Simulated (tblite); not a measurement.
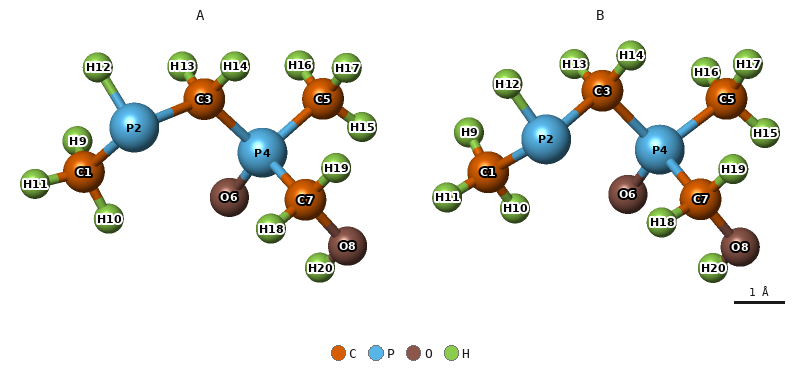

Two geometries of C4H12O2P2, drawn at one scale. One is the start of a relaxation, the other its converged end. A ball-and-stick model, seen at a tilt.

These are results of GFN2-xTB geometry optimisation, gas phase (tblite 0.8.0), not measurements. 

> Which of the two is the end point?

Structure B is the relaxed one. The energy falls by 35.9 kJ/mol in 84 geometry steps. The atom that moves furthest after the best rigid fit is H12 (0.47 Å). Largest moves by element: H 0.47 Å, P 0.34 Å, C 0.19 Å, O 0.18 Å. Some distances before and after: P4–C7 1.786 → 1.852 Å, P4–C5 1.778 → 1.830 Å, P4–O6 1.513 → 1.471 Å, C3–P4 1.809 → 1.840 Å. Among the angles between lasting bonds that change: P2–C3–P4 126.0° → 108.3°, P2–C3–H13 107.1° → 111.7°, P4–C5–H15 111.6° → 107.2°. Cost: 0.71 s on 1 thread of Intel(R) Xeon(R) Platinum 8488C, on a shared host.
